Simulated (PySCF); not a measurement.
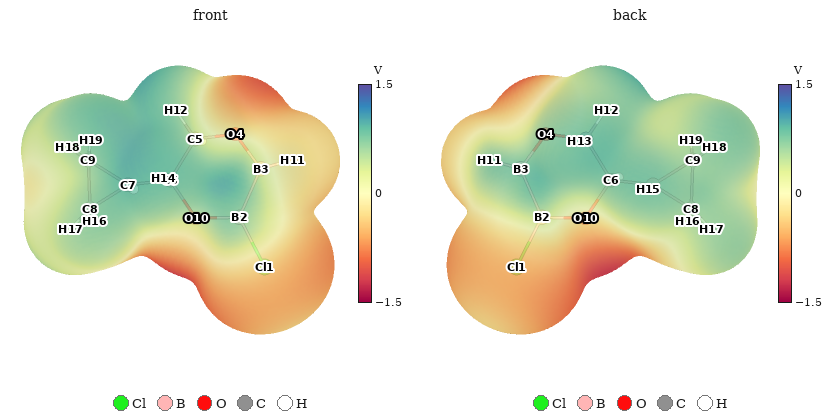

The picture shows: C₅H₉B₂ClO₂. The molecular electrostatic potential painted on the density surface at 0.001 e/bohr³, seen from the front and from behind; red is negative and blue positive.

Geometry: GFN2-xTB.

Method: PBE0/pcSseg-1, SCF density, gas phase, non-relativistic in PySCF.

```tsv
atom	x (Å)	y (Å)	z (Å)
Cl	2.2435	1.7607	-2.7216
B	1.8777	0.6657	-1.4245
B	2.8856	-0.3679	-0.5343
O	2.3979	-0.7243	0.6613
C	1.1593	-0.2197	1.1204
C	0.1098	-0.1184	0.0046
C	-1.1831	0.4640	0.5296
C	-2.4818	0.1164	-0.1341
C	-2.1688	-0.4260	1.2252
O	0.5778	0.6948	-1.0622
H	3.9081	-0.8853	-0.7890
H	0.7991	-0.8951	1.9016
H	1.3225	0.7735	1.5564
H	-0.0705	-1.1260	-0.3993
H	-1.0694	1.4759	0.8972
H	-2.4558	-0.5615	-0.9730
H	-3.2297	0.8882	-0.2235
H	-2.7005	-0.0303	2.0765
H	-1.9315	-1.4755	1.3118
```

Question: Where is the surface potential most negative and most positive?

Answer: The most negative region (about −1.2 V, or −28 kcal/mol for a unit charge) lies over O10, the most positive (about +1.0 V, or +23 kcal/mol for a unit charge) over the B, C and H atoms. O10 is a likely acceptor of a hydrogen bond.

Question: What dipole moment does the calculation give?

Answer: Its dipole moment is 3.73 D.

The PBE0/pcSseg-1 NMR shielding run behind this (19 atoms in its input) took 32 s on one thread of AMD EPYC 9B45, with a peak memory of 1 GiB. The host was shared with other jobs.
